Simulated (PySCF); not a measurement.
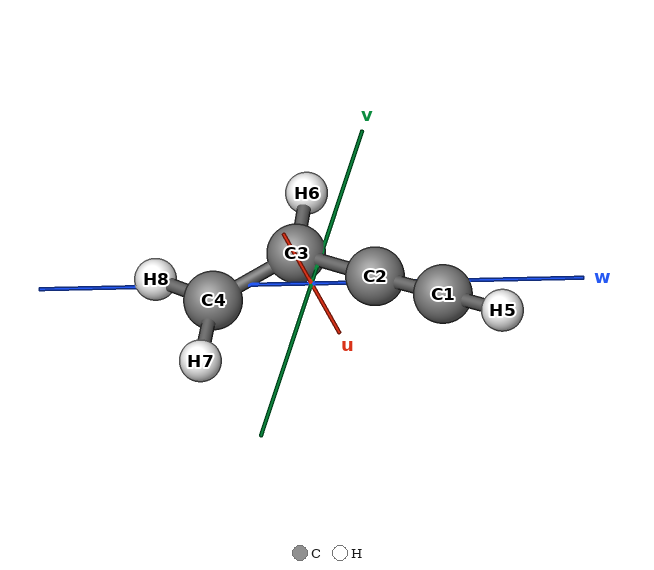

The lines u, v and w are the principal axes of the static dipole polarisability. The computed structure is the end point of a PBE0-D3(BJ)/def2-TZVP optimisation. No frequency run is at hand to confirm it as a minimum. Level of theory: ωB97X-D/aug-cc-pVTZ (PySCF 2.14.0).

> Along which axis is the molecule most polarisable, and along which least?

Most along w (in the molecular plane, close to the long direction C1···C4), least along u (normal to the molecular plane).

> Give the three principal values.

u 33.9, v 41.4, w 77.7 bohr³; mean 51.0, anisotropy 40.6 bohr³.

Timing: the TDDFT wB97X-D/aug-cc-pVTZ run behind this (8 atoms in its input) took 53 s (wall time) on one thread of Intel Xeon 6975P-C, with a peak memory of 1.1 GiB. The host was shared with other jobs, which can slow a run.
